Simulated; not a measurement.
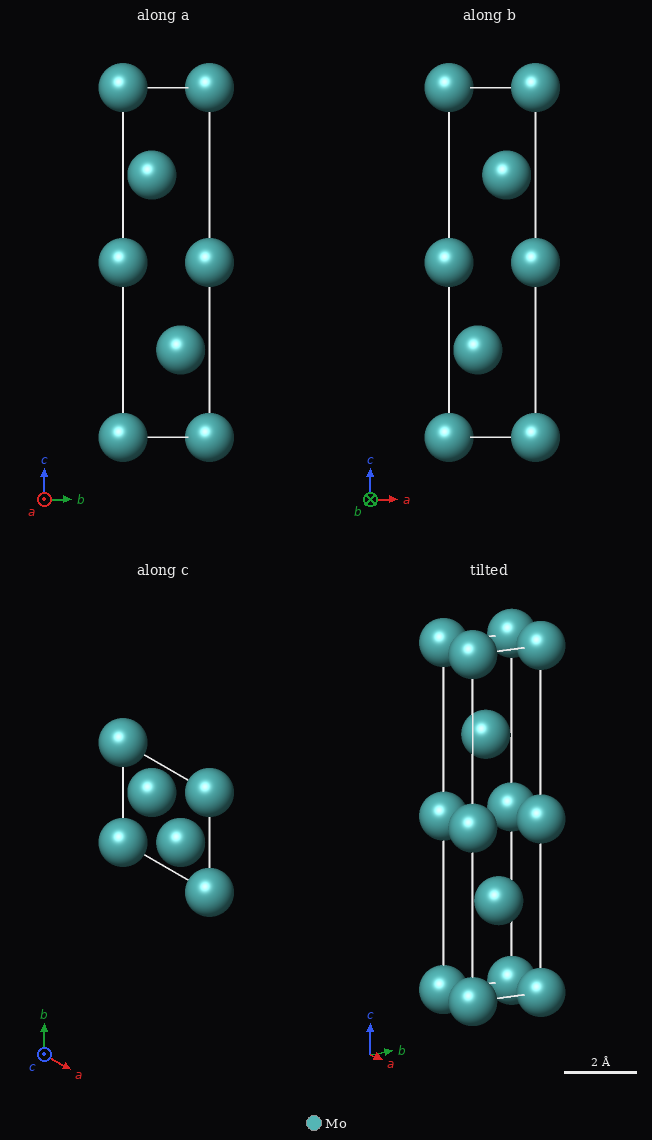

The figure gives a spheres-only picture of the atoms, viewed along the a axis, along the b axis, along the c axis and slightly off an axis. One conventional unit cell is framed, with atoms on its boundary repeated.

Lattice parameters: a = 2.8048 Å, b = 2.8048 Å, c = 9.8252 Å, α = 90.000°, β = 90.000°, γ = 120.000°.

Question: Convert the drawing into a CIF with its space group and independent sites.

Answer:
```cif
data_structure
_symmetry_space_group_name_H-M 'P 63/m m c'
_symmetry_Int_Tables_number 194
_cell_length_a 2.8048
_cell_length_b 2.8048
_cell_length_c 9.8252
_cell_angle_alpha 90.000
_cell_angle_beta 90.000
_cell_angle_gamma 120.000
_cell_volume 66.94
loop_
_atom_site_label
_atom_site_type_symbol
_atom_site_symmetry_multiplicity
_atom_site_Wyckoff_symbol
_atom_site_fract_x
_atom_site_fract_y
_atom_site_fract_z
_atom_site_occupancy
Mo1 Mo 2 a 0.0000 0.0000 0.0000 1
Mo2 Mo 2 c 0.3333 0.6667 0.2500 1
```

Provenance: a structure type filled with this element by a generator (whether the element takes this form wasn't checked). Earlier steps of the study may have refined or changed the cell and positions. It went into a calculation with the program.
